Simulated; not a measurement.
AlH$_{3}$OF$_{2}$: several calculations on one system

### Relaxation

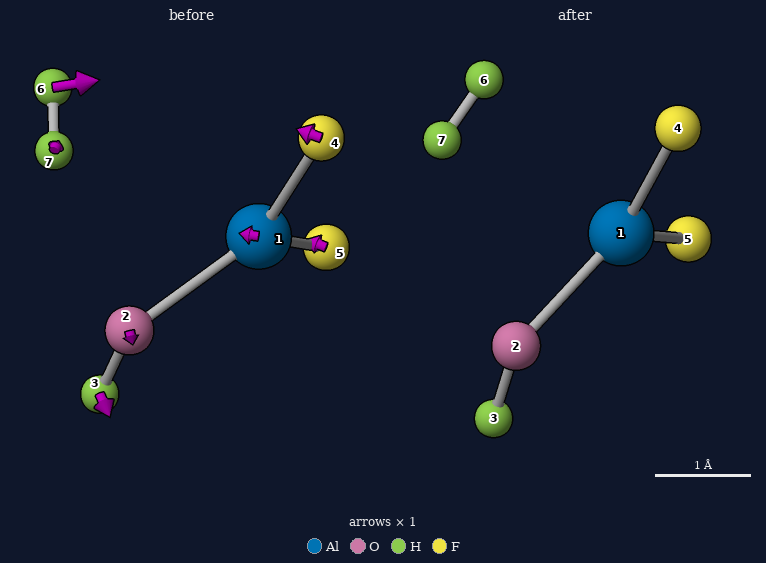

The structure of AlH$_{3}$OF$_{2}$ before (left) and after (right) a relaxation, at one scale. The purple arrows give the displacements, at their true length.

A ball-and-stick model, seen face on.

The run was meant to prepare an end point of a later path (reaction) calculation, from a guessed geometry; whether the relaxed structure still is that end point isn't judged here.

Level of theory: RKS PBE-D4/def2-SVP. (no spin polarisation; force threshold 0.03 eV/Å; at most 50 steps)

Describe what moved and what it gained.

The energy falls by 3.65 kcal/mol in 11 geometry steps. The largest force component goes from 1.5 to 0.03 eV/Å. The largest move after the best rigid fit is that of H6, 0.53 Å. By element the largest moves are H 0.53 Å, F 0.30 Å, Al 0.22 Å, O 0.17 Å. Among the contacts that change: Al1–H6 2.755 → 2.223 Å, Al1–H7 2.364 → 2.166 Å, H6–H7 0.727 → 0.778 Å, Al1–O2 1.748 → 1.707 Å. Among the angles between lasting bonds that change: Al1–O2–H3 117.7° → 122.2°.

Limits of the set-up: the start holds two separate molecules, 2.2 Å apart at their closest, whose relative position is a soft coordinate.

### Relaxation

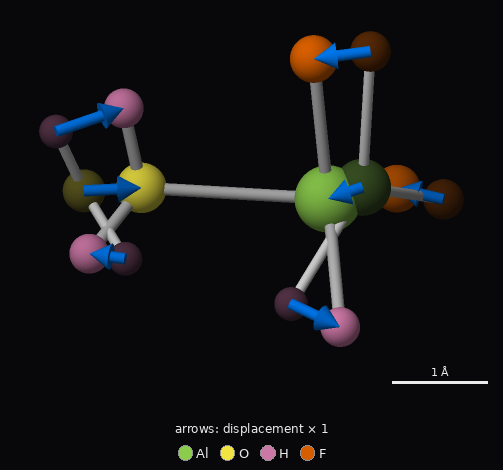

A relaxation of AlH$_{3}$OF$_{2}$. The starting structure is drawn faded, the final one solid; blue arrows show the displacements, at their true length. The two geometries are superimposed by the best rigid fit.

The picture is a ball-and-stick view, seen at a tilt.

The run was meant to prepare an end point of a later path (reaction) calculation, from a guessed geometry; whether the relaxed structure still is that end point isn't judged here.

Theory: RKS PBE-D4/def2-SVP.

Input file:
```yaml
crystal:
  periodic: [false, false, false]
  atoms:
    - { symbol: Al, position_ang: [0.087478, 0.466231, -0.4739] }
    - { symbol: O, position_ang: [-0.033727, 0.08023, 2.453626] }
    - { symbol: H, position_ang: [-0.986993, -0.084393, 2.58895] }
    - { symbol: F, position_ang: [1.478752, -0.144529, -1.161891] }
    - { symbol: F, position_ang: [-1.37648, -0.250841, -0.845372] }
    - { symbol: H, position_ang: [0.103045, 1.778954, 0.384955] }
    - { symbol: H, position_ang: [-0.033574, 1.001648, 2.079531] }
basis:
  gaussian: { orbitals: def2-SVP }
hamiltonian:
  xc: pbe
  dispersion: d4
relax:
  f_tol: 0.03
  max_steps: 50
```

Launched with:
```bash
dft run input.yaml --threads 1 --pin off --max-ram 2048MiB --backend cpu --events-out ev --progress --plain --runs-dir out
```

**Describe the change and its energy.**

The energy falls by 90.3 kJ/mol in 12 geometry steps. Largest force component: 0.85 eV/Å at the start, 0.0062 eV/Å at the end. The largest move after the best rigid fit is that of H3, 0.77 Å. Largest moves by element: H 0.77 Å, O 0.60 Å, F 0.60 Å, Al 0.38 Å. Among the contacts that change: Al1–O2 2.955 → 2.004 Å, Al1–H3 3.292 → 2.355 Å, Al1–F5 1.672 → 1.703 Å, Al1–H6 1.569 → 1.589 Å. New bonds form, among them: Al1–O2 (2.96 → 2.00 Å). Among the angles between lasting bonds that change: H3–O2–H7 102.0° → 106.6°, F4–Al1–F5 118.8° → 115.4°, F4–Al1–H6 121.6° → 119.3°.

### Path

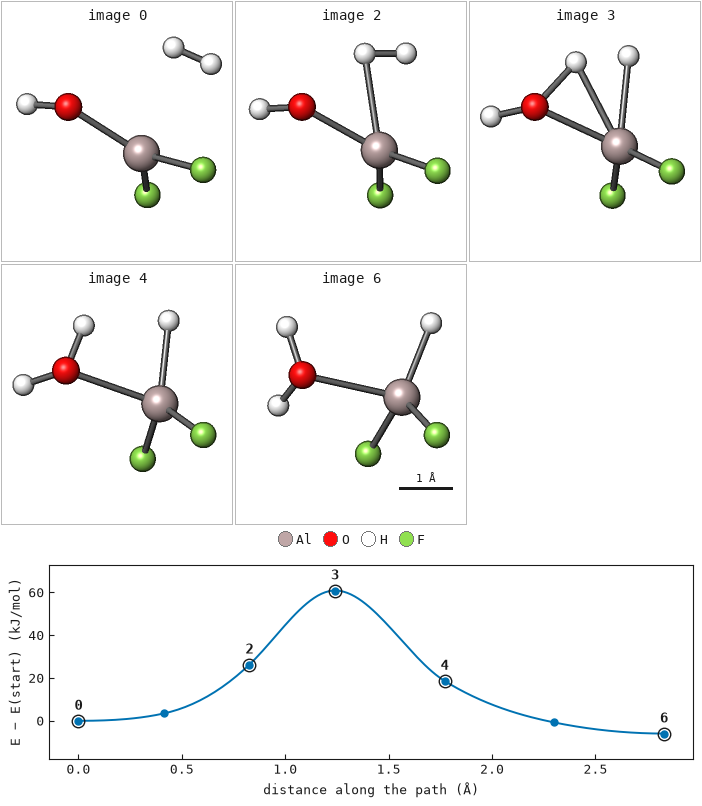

A nudged-elastic-band calculation for AlH₃OF₂. Images are numbered from 0 (start) to 6 (end). Style: ball-and-stick. Shown face on.

Computed with RKS PBE-D4/def2-SVP.

The input:
```yaml
crystal:
  periodic: [false, false, false]
  atoms:
    - { symbol: Al, position_ang: [-0.056456, -0.052582, 0.256715] }
    - { symbol: O, position_ang: [-0.056517, -0.491453, 1.906294] }
    - { symbol: H, position_ang: [-0.87185, -0.710708, 2.381562] }
    - { symbol: F, position_ang: [1.389674, -0.000129, -0.570082] }
    - { symbol: F, position_ang: [-1.467954, 0.068744, -0.628188] }
    - { symbol: H, position_ang: [0.248195, 2.137798, 0.483303] }
    - { symbol: H, position_ang: [0.053407, 1.895631, 1.196297] }
basis:
  gaussian: { orbitals: def2-SVP }
hamiltonian:
  xc: pbe
  dispersion: d4
neb:
  order_check: false
  images: 5
  f_tol: 0.05
  max_iterations: 60
  final_atoms:
    - { symbol: Al, position_ang: [0.09335538, 0.54477546, -0.09964488] }
    - { symbol: O, position_ang: [-0.0173512, 0.13329518, 1.85894577] }
    - { symbol: H, position_ang: [-0.89700035, -0.30959637, 1.85909722] }
    - { symbol: F, position_ang: [1.42060839, -0.33516835, -0.63743341] }
    - { symbol: F, position_ang: [-1.41430881, -0.22931688, -0.27179548] }
    - { symbol: H, position_ang: [0.14820726, 2.13271389, -0.13047653] }
    - { symbol: H, position_ang: [-0.09501167, 0.91059807, 2.44720832] }
  initial_path:
    images:
      - { positions_ang: [[-0.056456, -0.052582, 0.256715], [-0.056517, -0.491453, 1.906294], [-0.87185, -0.710708, 2.381562], [1.389674, -0.000129, -0.570082], [-1.467954, 0.068744, -0.628188], [0.248195, 2.137798, 0.483303], [0.053407, 1.895631, 1.196297]] }
      - { positions_ang: [[-0.03748742, -0.02659733, 0.16656804], [-0.03639701, -0.3435991, 1.97586636], [-0.88256955, -0.58858226, 2.40222662], [1.4139795, 0.01999763, -0.6668405], [-1.46676376, 0.06203675, -0.70415603], [0.19142042, 2.01438966, 0.53318829], [0.05631683, 1.70965565, 1.31904822]] }
      - { positions_ang: [[-0.01851884, -0.00061266, 0.07642109], [-0.01627702, -0.1957452, 2.04543872], [-0.89328911, -0.46645652, 2.42289123], [1.438285, 0.04012427, -0.763599], [-1.46557353, 0.0553295, -0.78012406], [0.13464583, 1.89098131, 0.58307359], [0.05922667, 1.52368031, 1.44179944]] }
      - { positions_ang: [[0.00044974, 0.02537202, -0.01372587], [0.00384297, -0.0478913, 2.11501107], [-0.90400866, -0.34433078, 2.44355585], [1.4625905, 0.0602509, -0.8603575], [-1.46438329, 0.04862224, -0.85609209], [0.07787125, 1.76757297, 0.63295888], [0.0621365, 1.33770496, 1.56455066]] }
      - { positions_ang: [[0.03141829, 0.1985065, -0.04236554], [-0.00322176, 0.01250419, 2.02965597], [-0.90167256, -0.33275265, 2.24873631], [1.44859646, -0.07155552, -0.78604947], [-1.4476918, -0.04402413, -0.66132656], [0.10131659, 1.88928661, 0.37848041], [0.00975378, 1.195336, 1.85876988]] }
      - { positions_ang: [[0.06238683, 0.37164098, -0.07100521], [-0.01028648, 0.07289968, 1.94430087], [-0.89933645, -0.32117451, 2.05391676], [1.43460243, -0.20336193, -0.71174144], [-1.4310003, -0.1366705, -0.46656102], [0.12476192, 2.01100025, 0.12400194], [-0.04262895, 1.05296703, 2.1529891]] }
      - { positions_ang: [[0.09335538, 0.54477546, -0.09964488], [-0.0173512, 0.13329518, 1.85894577], [-0.89700035, -0.30959637, 1.85909722], [1.42060839, -0.33516835, -0.63743341], [-1.41430881, -0.22931688, -0.27179548], [0.14820726, 2.13271389, -0.13047653], [-0.09501167, 0.91059807, 2.44720832]] }
```

Run as
```bash
dft run input.yaml --threads 1 --pin off --max-ram 2048MiB --backend cpu --events-out ev --progress --plain --runs-dir out
```

Describe the mechanism and the energy profile.

Answer. The energy climbs by 60.9 kJ/mol to image 3 and then falls by 66.9 kJ/mol, so the end point sits at −5.9 kJ/mol. Breaking: H–H (0.78 → 2.86 Å). Forming: Al–H (2.22 → 1.59 Å), H–O (2.49 → 0.98 Å). The band converged in 12 iterations, with a climbing image at the top. At the top, the vibrational analysis gives one imaginary mode (1004i cm⁻¹), as a transition state must have.

Wall times: PBE-D4/def2-SVP relaxation (2 runs, 7 atoms), 25 to 27 s each; PBE-D4/def2-SVP vibrational analysis, 47 s; PBE-D4/def2-SVP path search (7 atoms), 1.9 min. They ran on one thread of Arm Neoverse V1. Each time covers all that its run computed. The hosts were shared, so the times are rough. The program was a development build.
